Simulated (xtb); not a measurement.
Geometry relaxation, with input and output: C2H6F2Si (part 1 of 3)

C2H6F2Si, computed with GFN1-xTB, GBSA solvent thf (xtb 6.7.1).

The geometry was optimised with GFN1-xTB.

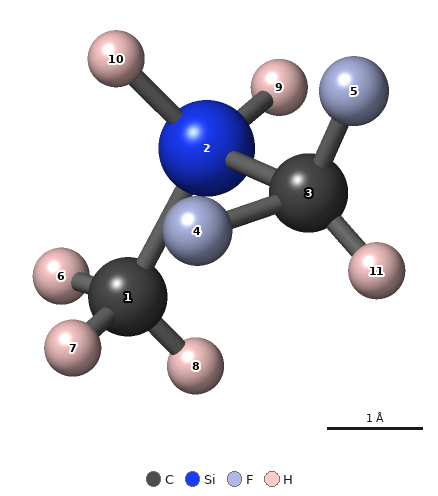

Figure 1. The input geometry (ball-and-stick view, seen at a tilt; atoms are numbered from 1 in the order of the input). Bond lengths as drawn: C–F 1.36 to 1.40 Å, C–H 1.10 Å, C–Si 1.89 to 1.92 Å and H–Si 1.45 to 1.46 Å.

Input (mol.xyz):
```
11

C     -1.45425     0.58863     0.23336
Si     0.41867     0.47183     0.47490
C      1.12750    -0.79092    -0.78177
F      0.37132    -1.79720    -0.15778
F      2.43090    -1.10650    -0.56232
H     -1.93282     1.22793     0.98538
H     -1.96002    -0.38228     0.29905
H     -1.73947     1.01173    -0.73831
H      1.01062     1.79971     0.35131
H      0.77753    -0.10319     1.75585
H      0.95001    -0.91974    -1.85965
```

File xtb.inp:
```
$gbsa
   gbsagrid=tight
$end
```

Launched with:
```bash
xtb mol.xyz -I xtb.inp --gbsa thf --gfn 1 --opt > out.txt
```

Log:
```
* xtb version 6.7.1
   ID    Z sym.   atoms
    1    6 C      1, 3
    2   14 Si     2
    3    9 F      4, 5
    4    1 H      6-11

           -------------------------------------------------
          |                Calculation Setup                |
           -------------------------------------------------

          program call               : xtb mol.xyz -I xtb.inp --gbsa thf --gfn 1 --opt
          coordinate file            : mol.xyz
          omp threads                :                     1

           -------------------------------------------------
          |                 G F N 1 - x T B                 |
           -------------------------------------------------

      * Hamiltonian:
        H0-scaling (s, p, d)           1.850000    2.250000    2.000000
        zeta-weighting                 0.000000
      * Dispersion:
        s8                             2.400000
        a1                             0.630000
        a2                             5.000000
        s9                             0.000000
      * Repulsion:
        kExp                           1.500000
        rExp                           1.000000
      * Coulomb:
        alpha                          2.000000
        third order                    atomic
        anisotropic                    false
      * Halogen bond correction:
        rad-scale                      1.300000
        damping                        0.440000

      * Solvation model:               GBSA
        Solvent                        thf
        Parameter file                 internal GFN1-xTB/GBSA
        Dielectric constant                1.0000E+01
        Reference state                gsolv [1 M gas/solution]
        Free energy shift                  2.8487E-03 Eh       1.7876E+00 kcal/mol
        Temperature                        2.9815E+02 K
        Density                            8.8300E-01 kg/L
        Solvent mass                       7.2106E+01 g/mol
        Interaction kernel             Still
        Born radius scaling (c1)           1.6158E+00
        Born radii integrator          GBOBC
        Born offset                        0.0000E+00 a0       0.0000E+00 AA
        H-bond correction              true
        Ion screening                  false
        Surface tension                    1.0000E-05 Eh       1.5569E+01 dyn/cm
        Grid points                               974 per atom

          ...................................................
          :                      SETUP                      :
          :.................................................:
          :  # basis functions                  38          :
          :  # atomic orbitals                  37          :
          :  # shells                           23          :
          :  # electrons                        32          :
          :  # halogen bonds                     0          :
          :  max. iterations                   250          :
          :  Hamiltonian                  GFN1-xTB          :
          :  restarted?                      false          :
          :  GBSA solvation                   true          :
          :  PC potential                    false          :
          :  electronic temp.          300.0000000     K    :
          :  accuracy                    1.0000000          :
          :  -> integral cutoff          0.2500000E+02      :
          :  -> integral neglect         0.1000000E-07      :
          :  -> SCF convergence          0.1000000E-05 Eh   :
          :  -> wf. convergence          0.2000000E-04 e    :
          :  Broyden damping             0.4000000          :
          :  net charge                          0          :
          :  unpaired electrons                  0          :
          ...................................................

 iter      E             dE          RMSdq      gap      omega  full diag
   1    -19.6745862 -0.196746E+02  0.665E+00    6.24       0.0  T
   2    -19.7200605 -0.454742E-01  0.401E+00    6.79       1.0  T
   3    -19.7206411 -0.580617E-03  0.840E-01    6.72       1.0  T
   4    -19.7210542 -0.413170E-03  0.117E-01    6.84       1.0  T
   5    -19.7210982 -0.439845E-04  0.337E-02    6.81       1.0  T
   6    -19.7211021 -0.386062E-05  0.355E-03    6.81       8.5  T
   7    -19.7211021 -0.315410E-07  0.865E-04    6.81      34.9  T
   8    -19.7211021 -0.113373E-08  0.257E-04    6.81     117.5  T
   9    -19.7211021 -0.590799E-09  0.313E-05    6.81     964.6  T
  10    -19.7211021 -0.248335E-11  0.152E-05    6.81    1981.1  T

   *** convergence criteria satisfied after 10 iterations ***

         #    Occupation            Energy/Eh            Energy/eV
      -------------------------------------------------------------
         1        2.0000           -0.8662741             -23.5725
       ...           ...                  ...                  ...
        10        2.0000           -0.5393754             -14.6772
        11        2.0000           -0.5221025             -14.2071
        12        2.0000           -0.5170833             -14.0706
        13        2.0000           -0.5151974             -14.0192
        14        2.0000           -0.4732961             -12.8790
        15        2.0000           -0.4574730             -12.4485
        16        2.0000           -0.4453546             -12.1187 (HOMO)
        17                         -0.1952281              -5.3124 (LUMO)
        18                         -0.1870885              -5.0909
        19                         -0.1402061              -3.8152
        20                         -0.1181648              -3.2154
        21                         -0.1124442              -3.0598
       ...                                ...                  ...
        37                          1.4757531              40.1573
      -------------------------------------------------------------
                  HL-Gap            0.2501265 Eh            6.8063 eV
             Fermi-level           -0.3202913 Eh           -8.7156 eV

 SCC (total)                   0 d,  0 h,  0 min,  0.011 sec
 SCC setup                      ...        0 min,  0.001 sec (  4.955%)
 Dispersion                     ...        0 min,  0.000 sec (  0.318%)
 classical contributions        ...        0 min,  0.000 sec (  0.144%)
 integral evaluation            ...        0 min,  0.003 sec ( 23.502%)
 iterations                     ...        0 min,  0.003 sec ( 26.567%)
 molecular gradient             ...        0 min,  0.005 sec ( 43.311%)
 printout                       ...        0 min,  0.000 sec (  1.105%)

         :::::::::::::::::::::::::::::::::::::::::::::::::::::
         ::                     SUMMARY                     ::
         :::::::::::::::::::::::::::::::::::::::::::::::::::::
         :: total energy             -19.608141869958 Eh    ::
         :: total w/o Gsasa/hb       -19.605547798364 Eh    ::
         :: gradient norm              0.008741812983 Eh/a0 ::
         :: HOMO-LUMO gap              6.806287965481 eV    ::
         ::.................................................::
         :: SCC energy               -19.721102123577 Eh    ::
         :: -> electrostatic           0.040279727943 Eh    ::
         :: -> Gsolv                  -0.007683414469 Eh    ::
         ::    -> Gelec               -0.005089342875 Eh    ::
         ::    -> Gsasa               -0.004804208381 Eh    ::
         ::    -> Ghb                 -0.000638572122 Eh    ::
         ::    -> Gshift               0.002848708909 Eh    ::
         :: repulsion energy           0.116080525381 Eh    ::
         :: dispersion energy         -0.003120271763 Eh    ::
         :: halogen bond corr.         0.000000000000 Eh    ::
         :: add. restraining           0.000000000000 Eh    ::
         :: total charge              -0.000000000000 e     ::
         :::::::::::::::::::::::::::::::::::::::::::::::::::::

      -----------------------------------------------------------
     |                   =====================                   |
     |                        A N C O P T                        |
     |                   =====================                   |
     |               Approximate Normal Coordinate               |
     |                Rational Function Optimizer                |
      -----------------------------------------------------------
      -----------------------------------------------------------
     |                   =====================                   |
     |                        A N C O P T                        |
     |                   =====================                   |
     |               Approximate Normal Coordinate               |
     |                Rational Function Optimizer                |
      -----------------------------------------------------------

          ...................................................
          :                      SETUP                      :
          :.................................................:
          :   optimization level            normal          :
          :   max. optcycles                   200          :
          :   ANC micro-cycles                  20          :
          :   degrees of freedom                27          :
          :.................................................:
          :   RF solver                   davidson          :
          :   write xtbopt.log                true          :
          :   linear?                        false          :
          :   energy convergence         0.5000000E-05 Eh   :
          :   grad. convergence          0.1000000E-02 Eh/α :
          :   maxmium RF displ.          1.0000000          :
          :   Hlow (freq-cutoff)         0.1000000E-01      :
          :   Hmax (freq-cutoff)         5.0000000          :
          :   S6 in model hess.         20.0000000          :
          ...................................................

generating ANC from exact Hessian ...
Using Lindh-Hessian (1995)
 Shifting diagonal of input Hessian by    5.8993692574907533E-003
 Lowest  eigenvalues of input Hessian
    0.000000    0.000000    0.000000    0.000000    0.000000    0.000000
    0.010000    0.010650    0.011314    0.019637    0.020686    0.022943
    0.030506    0.042067    0.043512    0.047292    0.073251    0.107175
 Highest eigenvalues
    0.953057    0.990495    1.029332    1.035009    1.238456    1.505022

........................................................................
.............................. CYCLE    1 ..............................
........................................................................

 iter      E             dE          RMSdq      gap      omega  full diag
   1    -19.7211021 -0.197211E+02  0.246E-06    6.81       0.0  T
   2    -19.7211021  0.319744E-13  0.102E-06    6.81   29492.6  T
   3    -19.7211021 -0.532907E-13  0.505E-07    6.81   59675.8  T
     SCC iter.                  ...        0 min,  0.001 sec
     gradient                   ...        0 min,  0.005 sec
 * total energy  :   -19.6081419 Eh     change       -0.2678746E-11 Eh
   gradient norm :     0.0087418 Eh/α   predicted     0.0000000E+00 (-100.00%)
   displ. norm   :     0.0392969 α      lambda       -0.1505330E-03
   maximum displ.:     0.0228369 α      in ANC's #3, #5, #17, ...

........................................................................
.............................. CYCLE    2 ..............................
........................................................................

 iter      E             dE          RMSdq      gap      omega  full diag
   1    -19.7211476 -0.197211E+02  0.145E-02    6.82       0.0  T
   2    -19.7211497 -0.217211E-05  0.705E-03    6.81       4.3  T
   3    -19.7211499 -0.206825E-06  0.304E-03    6.81       9.9  T
   4    -19.7211499 -0.939929E-08  0.117E-03    6.81      25.8  T
   5    -19.7211499 -0.110056E-08  0.236E-04    6.81     127.6  T
   6    -19.7211499 -0.914717E-10  0.402E-05    6.81     749.8  T
   7    -19.7211499 -0.310152E-11  0.124E-05    6.81    2432.9  T
     SCC iter.                  ...        0 min,  0.002 sec
     gradient                   ...        0 min,  0.005 sec
 * total energy  :   -19.6082500 Eh     change       -0.1081190E-03 Eh
   gradient norm :     0.0040072 Eh/α   predicted    -0.7538297E-04 ( -30.28%)
   displ. norm   :     0.0516295 α      lambda       -0.8210591E-04
   maximum displ.:     0.0319181 α      in ANC's #3, #5, #11, ...

........................................................................
.............................. CYCLE    3 ..............................
........................................................................

 iter      E             dE          RMSdq      gap      omega  full diag
   1    -19.7210143 -0.197210E+02  0.157E-02    6.82       0.0  T
   2    -19.7210166 -0.233101E-05  0.698E-03    6.81       4.3  T
   3    -19.7210168 -0.215997E-06  0.279E-03    6.80      10.8  T
   4    -19.7210168 -0.994975E-08  0.116E-03    6.80      25.9  T
   5    -19.7210168 -0.776350E-09  0.229E-04    6.80     131.8  T
   6    -19.7210168 -0.108692E-09  0.660E-05    6.80     457.0  T
   7    -19.7210168 -0.295941E-11  0.125E-05    6.80    2411.3  T
     SCC iter.                  ...        0 min,  0.002 sec
     gradient                   ...        0 min,  0.005 sec
 * total energy  :   -19.6083000 Eh     change       -0.5005085E-04 Eh
   gradient norm :     0.0022468 Eh/α   predicted    -0.4116128E-04 ( -17.76%)
   displ. norm   :     0.0316239 α      lambda       -0.2211499E-04
   maximum displ.:     0.0186842 α      in ANC's #3, #11, #5, ...

........................................................................
.............................. CYCLE    4 ..............................
........................................................................

 iter      E             dE          RMSdq      gap      omega  full diag
   1    -19.7209135 -0.197209E+02  0.102E-02    6.80       0.0  T
   2    -19.7209141 -0.649899E-06  0.450E-03    6.80       6.7  T
   3    -19.7209142 -0.436848E-07  0.164E-03    6.80      18.4  T
   4    -19.7209142 -0.211703E-08  0.564E-04    6.80      53.4  T
   5    -19.7209142 -0.277648E-09  0.133E-04    6.80     226.9  T
   6    -19.7209142 -0.374456E-10  0.486E-05    6.80     620.6  T
     SCC iter.                  ...        0 min,  0.002 sec
     gradient                   ...        0 min,  0.005 sec
 * total energy  :   -19.6083178 Eh     change       -0.1777552E-04 Eh
   gradient norm :     0.0026812 Eh/α   predicted    -0.1107056E-04 ( -37.72%)
   displ. norm   :     0.0647554 α      lambda       -0.3996668E-04
   maximum displ.:     0.0352901 α      in ANC's #3, #11, #5, ...

........................................................................
.............................. CYCLE    5 ..............................
........................................................................

 iter      E             dE          RMSdq      gap      omega  full diag
   1    -19.7207590 -0.197208E+02  0.220E-02    6.79       0.0  T
   2    -19.7207613 -0.226927E-05  0.100E-02    6.78       3.0  T
   3    -19.7207614 -0.114403E-06  0.358E-03    6.78       8.4  T
   4    -19.7207614 -0.565306E-08  0.101E-03    6.78      30.0  T
   5    -19.7207614 -0.115604E-08  0.261E-04    6.78     115.4  T
   6    -19.7207614 -0.123308E-09  0.838E-05    6.78     360.0  T
   7    -19.7207614 -0.810019E-11  0.107E-05    6.78    2817.4  T
     SCC iter.                  ...        0 min,  0.002 sec
     gradient                   ...        0 min,  0.005 sec
 * total energy  :   -19.6083441 Eh     change       -0.2631240E-04 Eh
   gradient norm :     0.0024835 Eh/α   predicted    -0.2006563E-04 ( -23.74%)
   displ. norm   :     0.0365218 α      lambda       -0.1566784E-04
   maximum displ.:     0.0173809 α      in ANC's #11, #3, #10, ...

........................................................................
.............................. CYCLE    6 ..............................
........................................................................

 iter      E             dE          RMSdq      gap      omega  full diag
   1    -19.7207861 -0.197208E+02  0.130E-02    6.77       0.0  T
   2    -19.7207866 -0.569072E-06  0.618E-03    6.77       4.9  T
   3    -19.7207867 -0.176297E-07  0.222E-03    6.77      13.6  T
   4    -19.7207867 -0.958320E-09  0.487E-04    6.77      61.9  T
   5    -19.7207867 -0.245024E-09  0.109E-04    6.77     277.5  T
   6    -19.7207867 -0.147331E-10  0.285E-05    6.77    1059.1  T
     SCC iter.                  ...        0 min,  0.002 sec
     gradient                   ...        0 min,  0.005 sec
 * total energy  :   -19.6083550 Eh     change       -0.1085009E-04 Eh
   gradient norm :     0.0013199 Eh/α   predicted    -0.7843099E-05 ( -27.71%)
   displ. norm   :     0.0360608 α      lambda       -0.6996044E-05
   maximum displ.:     0.0172882 α      in ANC's #10, #1, #4, ...

........................................................................
.............................. CYCLE    7 ..............................
........................................................................
```

The xtb run behind this (11 atoms in its input) took 0.13 s (wall time) on one thread of Intel Xeon at 2.7 GHz. The host was shared with other jobs.
